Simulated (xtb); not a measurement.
Si3NH8O: calculation of the molecule and its ions (part 1 of 2)

System: Si3NH8O, multiplicity 2.
Method: GFN1-xTB (xtb 6.7.1 later snapshot).

The run did not end well. The geometry was optimised with GFN2-xTB.

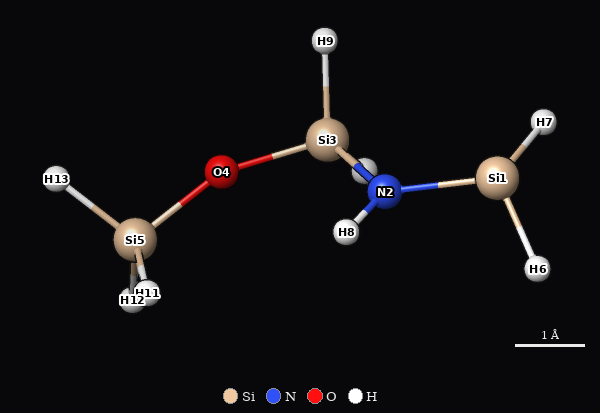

*The input geometry (ball-and-stick view, seen at a tilt; atoms are numbered from 1 in the order of the input).*

## The input (coord)
```
$coord
     -2.498879340899      5.099614919915      0.432048083873  si
     -0.957429741042      2.273586192321     -0.175290995320  n
      0.362865210451      0.156847268344      1.918846804206  si
      1.749697418791     -2.025861994644      0.278999165040  o
      2.141872281435     -4.104919779696     -1.913404392967  si
     -4.842498783399      5.149258025209     -1.030958984551  h
     -2.830545173032      5.300303834350      3.155974908954  h
     -0.692603521937      1.867219486481     -2.016337774976  h
      2.383058026721      1.307142457665      3.405267579314  h
     -1.606040438797     -1.050498752679      3.435389813741  h
      1.584384177409     -2.934839157850     -4.360920977799  h
      0.412054781475     -6.203989764408     -1.426610943264  h
      4.794027308302     -4.833843837748     -1.703002286251  h
$end
```

## File input.inp
```
$chrg 0
$spin 1
$end
```

Launched with:
```bash
xtb coord --acc 0.001 -I input.inp --vipea > out.txt 2> xtb.err
```

## Log
```
* xtb version 6.7.1
   ID    Z sym.   atoms
    1   14 si     1, 3, 5
    2    7 n      2
    3    8 o      4
    4    1 h      6-13

           -------------------------------------------------
          |                Calculation Setup                |
           -------------------------------------------------

          program call               : xtb coord --acc 0.001 -I input.inp --vipea
          coordinate file            : coord
          omp threads                :                     1

           -------------------------------------------------
          |                 G F N 1 - x T B                 |
           -------------------------------------------------

      * Hamiltonian:
        H0-scaling (s, p, d)           1.850000    2.250000    2.000000
        zeta-weighting                 0.000000
      * Dispersion:
        s8                             2.400000
        a1                             0.630000
        a2                             5.000000
        s9                             0.000000
      * Repulsion:
        kExp                           1.500000
        rExp                           1.000000
      * Coulomb:
        alpha                          2.000000
        third order                    atomic
        anisotropic                    false
      * Halogen bond correction:
        rad-scale                      1.300000
        damping                        0.440000

          ...................................................
          :                      SETUP                      :
          :.................................................:
          :  # basis functions                  54          :
          :  # atomic orbitals                  51          :
          :  # shells                           29          :
          :  # electrons                        31          :
          :  # halogen bonds                     0          :
          :  max. iterations                   250          :
          :  Hamiltonian                  GFN1-xTB          :
          :  restarted?                      false          :
          :  GBSA solvation                  false          :
          :  PC potential                    false          :
          :  electronic temp.          300.0000000     K    :
          :  accuracy                    0.0010000          :
          :  -> integral cutoff          0.5500000E+02      :
          :  -> integral neglect         0.1000000E-10      :
          :  -> SCF convergence          0.1000000E-08 Eh   :
          :  -> wf. convergence          0.2000000E-07 e    :
          :  Broyden damping             0.4000000          :
          :  net charge                          0          :
          :  unpaired electrons                  1          :
          ...................................................

 iter      E             dE          RMSdq      gap      omega  full diag
   1    -18.0304633 -0.180305E+02  0.630E+00    3.44       0.0  T
   2    -18.0681262 -0.376630E-01  0.369E+00    3.22       1.0  T
   3    -18.0677709  0.355297E-03  0.681E-01    3.16       1.0  T
   4    -18.0706354 -0.286453E-02  0.195E-01    3.26       1.0  T
   5    -18.0707502 -0.114774E-03  0.416E-02    3.24       1.0  T
   6    -18.0707527 -0.251507E-05  0.129E-02    3.24       2.2  T
   7    -18.0707530 -0.259993E-06  0.205E-03    3.24      13.6  T
   8    -18.0707530 -0.324020E-07  0.787E-04    3.24      35.2  T
   9    -18.0707530 -0.583634E-08  0.311E-04    3.24      89.0  T
  10    -18.0707530 -0.198323E-09  0.125E-04    3.24     221.2  T
  11    -18.0707530 -0.191658E-09  0.261E-05    3.24    1064.0  T
  12    -18.0707530 -0.681055E-11  0.204E-06    3.24   13595.9  T
  13    -18.0707530 -0.817124E-13  0.371E-07    3.24   74820.6  T
  14    -18.0707530  0.461853E-13  0.176E-07    3.24  100000.0  T
  15    -18.0707530 -0.355271E-13  0.297E-08    3.24  100000.0  T

   *** convergence criteria satisfied after 15 iterations ***

         #    Occupation            Energy/Eh            Energy/eV
      -------------------------------------------------------------
         1        2.0000           -0.7699959             -20.9527
       ...           ...                  ...                  ...
        10        2.0000           -0.4615359             -12.5590
        11        2.0000           -0.4592622             -12.4972
        12        2.0000           -0.4544639             -12.3666
        13        2.0000           -0.4486987             -12.2097
        14        2.0000           -0.4468195             -12.1586
        15        2.0000           -0.4196651             -11.4197
        16        1.0000           -0.3008173              -8.1857 (HOMO)
        17                         -0.1818570              -4.9486 (LUMO)
        18                         -0.1795651              -4.8862
        19                         -0.1625884              -4.4243
        20                         -0.1520102              -4.1364
        21                         -0.1477449              -4.0203
       ...                                ...                  ...
        51                          1.5828611              43.0718
      -------------------------------------------------------------
                  HL-Gap            0.1189603 Eh            3.2371 eV
             Fermi-level           -0.3007892 Eh           -8.1849 eV

 SCC (total)                   0 d,  0 h,  0 min,  0.013 sec
 SCC setup                      ...        0 min,  0.000 sec (  0.506%)
 Dispersion                     ...        0 min,  0.000 sec (  0.234%)
 classical contributions        ...        0 min,  0.000 sec (  0.057%)
 integral evaluation            ...        0 min,  0.003 sec ( 20.696%)
 iterations                     ...        0 min,  0.005 sec ( 39.975%)
 molecular gradient             ...        0 min,  0.005 sec ( 37.251%)
 printout                       ...        0 min,  0.000 sec (  1.212%)

         :::::::::::::::::::::::::::::::::::::::::::::::::::::
         ::                     SUMMARY                     ::
         :::::::::::::::::::::::::::::::::::::::::::::::::::::
         :: total energy             -17.928176569942 Eh    ::
         :: gradient norm              0.048688605801 Eh/a0 ::
         :: HOMO-LUMO gap              3.237073812749 eV    ::
         ::.................................................::
         :: SCC energy               -18.070753037024 Eh    ::
         :: -> electrostatic           0.042597973202 Eh    ::
         :: repulsion energy           0.147789198950 Eh    ::
         :: dispersion energy         -0.005212731868 Eh    ::
         :: halogen bond corr.         0.000000000000 Eh    ::
         :: add. restraining           0.000000000000 Eh    ::
         :: total charge              -0.000000000000 e     ::
         :::::::::::::::::::::::::::::::::::::::::::::::::::::

           -------------------------------------------------
          |        vertical delta SCC IP calculation        |
           -------------------------------------------------

 iter      E             dE          RMSdq      gap      omega  full diag
   1    -17.6154463 -0.176154E+02  0.182E+00    3.23       0.0  T
   2    -17.6603308 -0.448845E-01  0.110E+00    1.83       1.0  T
   3    -17.6619972 -0.166640E-02  0.764E-01    1.48       1.0  T
   4    -17.6620282 -0.310373E-04  0.266E-01    0.83       1.0  T
   5    -17.6634194 -0.139121E-02  0.126E-01    1.09       1.0  T
   6    -17.6636008 -0.181324E-03  0.600E-02    1.02       1.0  T
   7    -17.6636756 -0.748005E-04  0.153E-02    1.06       1.8  T
   8    -17.6636798 -0.428386E-05  0.496E-03    1.07       5.6  T
   9    -17.6636804 -0.574493E-06  0.214E-03    1.07      12.9  T
  10    -17.6636805 -0.122859E-06  0.116E-04    1.07     238.6  T
  11    -17.6636805  0.151368E-08  0.256E-04    1.07     108.3  T
  12    -17.6636805 -0.160875E-08  0.340E-05    1.07     816.6  T
  13    -17.6636805 -0.244569E-10  0.132E-05    1.07    2096.1  T
  14    -17.6636805 -0.399680E-11  0.182E-06    1.07   15222.2  T
  15    -17.6636805 -0.959233E-13  0.225E-07    1.07  100000.0  T
  16    -17.6636805  0.213163E-13  0.604E-08    1.07  100000.0  T
  17    -17.6636805  0.000000E+00  0.657E-09    1.07  100000.0  T
     SCC iter.                  ...        0 min,  0.005 sec
     gradient                   ...        0 min,  0.005 sec
------------------------------------------------------------------------
empirical IP shift (eV):    4.8455
delta SCC IP (eV):    6.2315
------------------------------------------------------------------------
           -------------------------------------------------
          |        vertical delta SCC EA calculation        |
           -------------------------------------------------

 iter      E             dE          RMSdq      gap      omega  full diag
   1    -18.2159470 -0.182159E+02  0.347E+00    3.05       0.0  T
   2    -18.2687330 -0.527859E-01  0.239E+00    1.96       1.0  T
   3    -18.2878595 -0.191265E-01  0.168E+00    1.64       1.0  T
   4    -18.3114663 -0.236068E-01  0.126E+00    2.08       1.0  T
   5    -18.3369886 -0.255223E-01  0.132E+00    2.77       1.0  T
   6    -18.5847517 -0.247763E+00  0.251E+00    3.07       1.0  T
   7    -18.3027114  0.282040E+00  0.131E+00    1.90       1.0  T
   8    -18.2983940  0.431738E-02  0.248E+00    2.06       1.0  T
   9    -20.5724064 -0.227401E+01  0.561E+00    1.34       1.0  T
  10    -40.3361542 -0.197637E+02  0.149E+01    0.12       1.0  T
  11    -26.2633861  0.140728E+02  0.963E+00    0.37       1.0  T
  12    -18.7265923  0.753679E+01  0.279E+00    2.73       1.0  T
  13    -23.2857640 -0.455917E+01  0.804E+00    0.62       1.0  T
  14    -18.3447035  0.494106E+01  0.125E+00    3.40       1.0  T
  15    -18.3022611  0.424425E-01  0.122E+00    2.25       1.0  T
  16    -18.2985305  0.373053E-02  0.362E+00    2.60       1.0  T
  17    -18.2985698 -0.393191E-04  0.362E+00    2.60       1.0  T
  18    -18.2946981  0.387170E-02  0.192E+00    1.99       1.0  T
  19    -18.2958207 -0.112251E-02  0.186E+00    1.95       1.0  T
  20    -18.3012970 -0.547638E-02  0.123E+00    1.96       1.0  T
  21    -18.3019190 -0.622016E-03  0.119E+00    1.97       1.0  T
  22    -18.3106026 -0.868350E-02  0.989E-01    2.35       1.0  T
  23    -18.3164122 -0.580962E-02  0.987E-01    2.60       1.0  T
  24    -18.5142351 -0.197823E+00  0.207E+00    3.19       1.0  T
  25    -19.4012870 -0.887052E+00  0.412E+00    2.01       1.0  T
  26    -53.6139402 -0.342127E+02  0.178E+01    0.05       1.0  T
  27   -192.6349658 -0.139021E+03  0.295E+01    1.73       1.0  T
  28   -186.7920505  0.584292E+01  0.295E+01    1.65       1.0  T
  29   -189.3703400 -0.257829E+01  0.295E+01    1.68       1.0  T
  30   -187.1062979  0.226404E+01  0.295E+01    1.66       1.0  T
  31   -179.7096061  0.739669E+01  0.294E+01    1.57       1.0  T
  32   -179.9432383 -0.233632E+00  0.294E+01    1.58       1.0  T
  33   -177.2552269  0.268801E+01  0.294E+01    1.55       1.0  T
  34   -177.6814768 -0.426250E+00  0.294E+01    1.56       1.0  T
  35   -176.0860759  0.159540E+01  0.294E+01    1.54       1.0  T
  36   -181.0013721 -0.491530E+01  0.295E+01    1.59       1.0  T
  37   -173.0054318  0.799594E+01  0.292E+01    1.54       1.0  T
  38   -149.9045604  0.231009E+02  0.281E+01    1.37       1.0  T
  39   -149.1692300  0.735330E+00  0.280E+01    1.37       1.0  T
  40   -189.7386102 -0.405694E+02  0.290E+01    1.78       1.0  T
  41   -181.9446642  0.779395E+01  0.289E+01    1.71       1.0  T
  42   -181.5061145  0.438550E+00  0.288E+01    1.73       1.0  T
  43   -202.6069013 -0.211008E+02  0.280E+01    1.69       1.0  T
  44   -203.0727120 -0.465811E+00  0.276E+01    1.69       1.0  T
  45   -203.2104391 -0.137727E+00  0.269E+01    1.71       1.0  T
  46   -201.5434303  0.166701E+01  0.268E+01    1.91       1.0  T
  47   -202.4698305 -0.926400E+00  0.271E+01    1.79       1.0  T
  48   -202.1483166  0.321514E+00  0.270E+01    1.81       1.0  T
  49   -202.4368078 -0.288491E+00  0.271E+01    1.76       1.0  T
  50   -202.5834286 -0.146621E+00  0.270E+01    1.72       1.0  T
  51   -202.5238728  0.595558E-01  0.270E+01    1.74       1.0  T
  52   -202.2963405  0.227532E+00  0.271E+01    1.83       1.0  T
  53   -201.9988649  0.297476E+00  0.272E+01    1.97       1.0  T
  54   -202.0284829 -0.296180E-01  0.272E+01    1.86       1.0  T
  55   -202.4320009 -0.403518E+00  0.271E+01    1.84       1.0  T
  56   -203.3549821 -0.922981E+00  0.268E+01    2.00       1.0  T
  57   -203.7918827 -0.436901E+00  0.265E+01    1.86       1.0  T
```

Run time: the xtb run behind this (13 atoms in its input) lasted 0.31 s of wall time on one thread of Arm Neoverse V2. The host was shared, so the time is rough.
